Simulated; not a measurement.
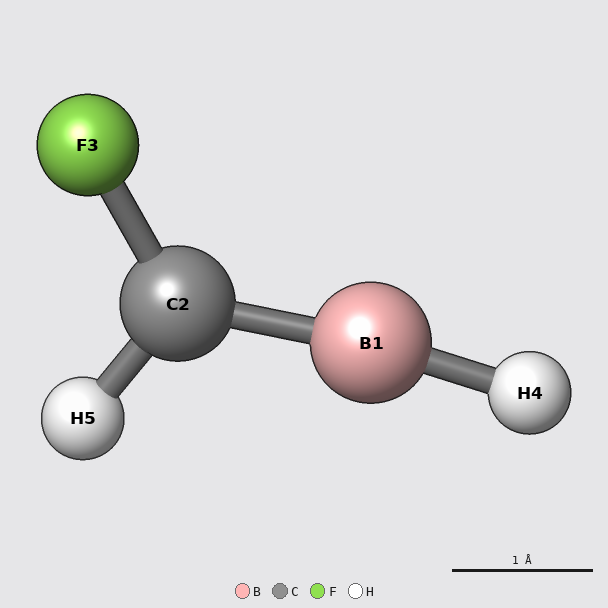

The view is orthographic, and the bar gives the scale. The computed structure is the end point of a PBE-D4/def2-SVP optimisation. No frequency run is at hand to confirm it as a minimum.

Write Cartesian coordinates in Å in the frame of the picture: x to the right, y up, z towards the viewer, origin at the mean of the atomic positions.

```xyz
5
CH2BF
B    0.87  -0.16  -0.01
C   -0.52   0.12   0.01
F   -1.16   1.26   0.36
H    2.00  -0.52  -0.06
H   -1.20  -0.70  -0.30
```

Run time: the run behind this (5 atoms in its input) took 7 s on 2 threads of Arm Neoverse V1. The host was shared, so the time is rough. The program was a development build.
